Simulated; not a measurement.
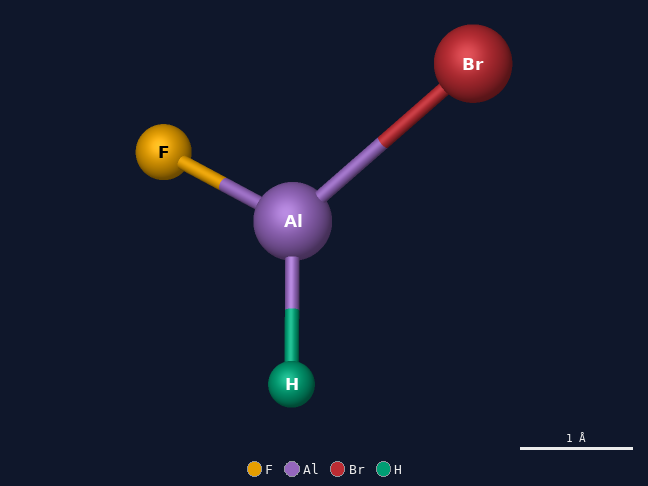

Source: calculation with the program.

Ball-and-stick drawing of a structure.

Geometry: atoms displaced at random (about 0.06 Å) from a stationary point of PBE0-D4.

Identify the structure.

It has 4 atoms: 1 aluminium, 1 bromine, 1 fluorine and 1 hydrogen (AlBrFH). Its SMILES string is `[F][AlH][Br]`. All atoms lie on one plane. Coordination: 1 Al trigonal planar.

Timing: the PBE-D4/def2-TZVPP run behind this (4 atoms in its input) needed 1.1 s (wall time) on 2 threads (processor not recorded). The program was a development build.
